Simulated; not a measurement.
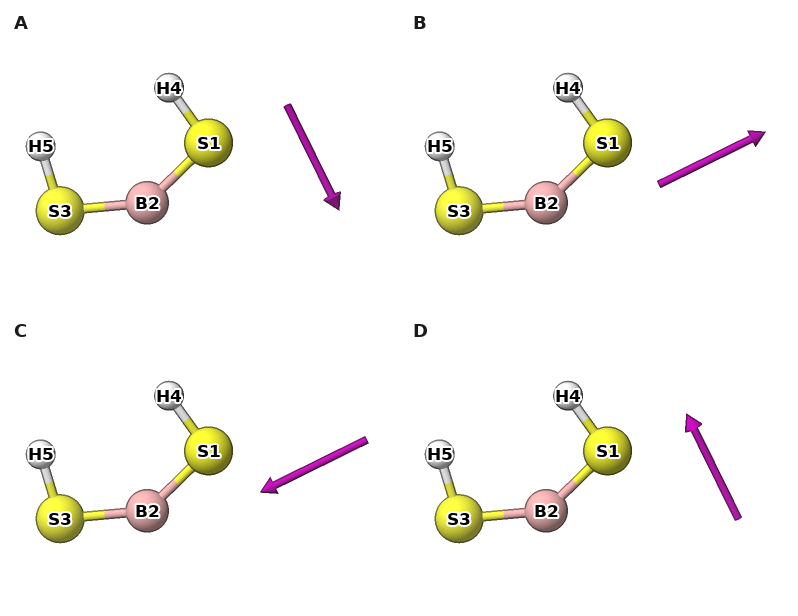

The same molecule four times, each with an arrow. Charge 0, doublet. The geometry was computed by an optimisation with PBE-D4/def2-SVP. No frequency run is at hand to confirm it as a minimum. Properties computed with UKS PBE-D4/def2-SVP.

Which arrow points along the dipole moment, from the negative to the positive end?

Answer. D. The dipole moment is 2.22 D; it points from the side of B2 to the side of H4, H5 (the outermost atoms at the two ends).

Cost: the run behind this (5 atoms in its input) needed 8 s on 2 threads of AMD EPYC 7R13. The host was shared with other jobs. The program was a development build.
